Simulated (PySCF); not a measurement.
## C6H5ClN2: NMR shielding calculation

System: C6H5ClN2.
Method: GIAO PBE0/aug-cc-pVDZ NMR shielding, non-relativistic, gas phase (PySCF 2.14.0).

Some settings of this run were made unusual or wrong on purpose. The geometry comes from this level: GFN2-xTB, altered. Figures and captions count atoms from 1; the log counts them from 0 in places.

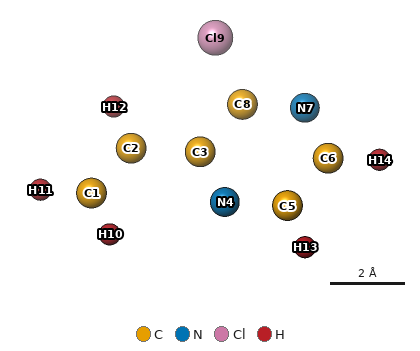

*The input geometry (ball-and-stick view, seen at a tilt; atoms are numbered from 1 in the order of the input). Sticks are drawn by distance; a stretched bond gets none, so the picture shows separate pieces.*

## Input file
```
{"job": {"kind": "nmr", "xc": "PBE0", "basis": "aug-cc-pVDZ", "pop": true, "scf": {"aux": "sto-3g", "max_cycle": 50}}, "charge": 0, "multiplicity": 1}
C      3.175754    -1.099107     0.542728
C      2.221363     0.320886     0.308444
C      0.352531     0.260111     0.034801
N     -0.438320    -1.279656     0.017146
C     -2.135327    -1.345409    -0.232777
C     -3.110254     0.152175    -0.477047
N     -2.356328     1.700897    -0.464637
C     -0.666545     1.762143    -0.214529
Cl     0.231381     3.810950    -0.212183
H      2.581201    -2.366192     0.538351
H      4.558598    -1.032396     0.742737
H      2.796459     1.601898     0.309517
H     -2.712844    -2.625995    -0.235339
H     -4.498552     0.139084    -0.686028
```

The first line tells a small driver script what to run in PySCF; the rest is the geometry in Å.

Run as:
```bash
OMP_NUM_THREADS=1 python <driver script> task.json out
```

## Log
```
final grid: 127840 points
cycle   1  E = -805.0826942905  dE = -1.466e+00  |g| = 6.594e-01  |ddm| = 1.088e+01
cycle   2  E = -801.1252365635  dE =  3.957e+00  |g| = 2.855e+00  |ddm| = 5.628e+00
cycle   3  E = -805.1690328380  dE = -4.044e+00  |g| = 5.186e-01  |ddm| = 5.272e+00
cycle   4  E = -805.2127756984  dE = -4.374e-02  |g| = 4.229e-01  |ddm| = 2.213e+00
cycle   5  E = -805.2653169818  dE = -5.254e-02  |g| = 1.389e-01  |ddm| = 9.392e-01
cycle   6  E = -805.2686650091  dE = -3.348e-03  |g| = 9.679e-02  |ddm| = 3.689e-01
cycle   7  E = -805.2712486925  dE = -2.584e-03  |g| = 2.705e-02  |ddm| = 1.770e-01
cycle   8  E = -805.2712606542  dE = -1.196e-05  |g| = 2.815e-02  |ddm| = 9.522e-02
cycle   9  E = -805.2715113592  dE = -2.507e-04  |g| = 6.891e-03  |ddm| = 6.219e-02
cycle  10  E = -805.2715209633  dE = -9.604e-06  |g| = 5.389e-03  |ddm| = 2.304e-02
cycle  11  E = -805.2715302097  dE = -9.246e-06  |g| = 1.427e-03  |ddm| = 9.800e-03
cycle  12  E = -805.2715305907  dE = -3.811e-07  |g| = 1.171e-03  |ddm| = 5.790e-03
cycle  13  E = -805.2715309512  dE = -3.604e-07  |g| = 6.851e-04  |ddm| = 4.204e-03
cycle  14  E = -805.2715311201  dE = -1.689e-07  |g| = 3.282e-04  |ddm| = 1.791e-03
cycle  15  E = -805.2715311627  dE = -4.260e-08  |g| = 1.552e-04  |ddm| = 1.368e-03
cycle  16  E = -805.2715311706  dE = -7.918e-09  |g| = 1.169e-04  |ddm| = 5.751e-04
cycle  17  E = -805.2715311756  dE = -5.009e-09  |g| = 4.361e-05  |ddm| = 5.589e-04
cycle  18  E = -805.2715311760  dE = -4.165e-10  |g| = 3.298e-05  |ddm| = 1.265e-04
cycle  19  E = -805.2715311763  dE = -2.869e-10  |g| = 1.736e-05  |ddm| = 8.086e-05
converged SCF energy = -805.2715311763

GIAO shielding tensors (ppm)
atom      isotropic    diamagn.    paramagn.     s11        s22        s33       span
  0 C       31.555     257.126    -225.571    -69.265     53.943    109.987    179.252
  1 C       18.177     249.132    -230.955    -53.976     12.473     96.033    150.008
  2 C      -39.410     226.627    -266.037   -150.354    -38.785     70.908    221.263
  3 N     -304.236     345.420    -649.656   -442.703   -380.899    -89.105    353.597
  4 C       -7.785     253.100    -260.885   -153.773     25.322    105.097    258.870
  5 C      -14.427     246.057    -260.484   -161.687     26.487     91.920    253.607
  6 N     -335.652     299.931    -635.583   -482.016   -397.458   -127.483    354.533
  7 C      -55.328     247.693    -303.021   -171.316    -16.635     21.966    193.282
  8 Cl    -371.712    1137.338   -1509.050  -1138.638  -1046.558   1070.059   2208.697
  9 H       22.716      23.366      -0.650     21.163     21.413     25.570      4.407
 10 H       22.708      23.009      -0.301     20.843     22.187     25.094      4.251
 11 H       21.876      28.725      -6.849     20.311     20.692     24.624      4.313
 12 H       20.326      26.271      -5.945     17.955     20.616     22.408      4.453
 13 H       19.989      23.541      -3.552     17.189     20.506     22.272      5.083
```

## Outcome

```json
{"quantity": "outcome", "value": "converged"}
{"quantity": "total energy", "value": "−805.271531 hartree"}
{"quantity": "HOMO", "value": "−5.93 eV"}
{"quantity": "LUMO", "value": "−3.28 eV"}
{"quantity": "dipole moment", "value": "3.02 D"}
{"quantity": "isotropic shielding, C", "value": "−55.3 to 31.6 ppm"}
{"quantity": "isotropic shielding, N", "value": "−335.7 to −304.2 ppm"}
{"quantity": "isotropic shielding, Cl", "value": "−371.7 ppm"}
{"quantity": "isotropic shielding, H", "value": "20.0 to 22.7 ppm"}
{"quantity": "hardware", "value": "1 CPU thread, shared host"}
{"quantity": "wall time", "value": "73 s"}
{"quantity": "peak memory", "value": "0.55 GiB"}
```

Some settings of this run were drawn to be unusual or wrong. It converged; results that depend on the unusual settings are not reference values.

Hardware: one thread of Intel Xeon Platinum 8488C. The machine was shared with other jobs.
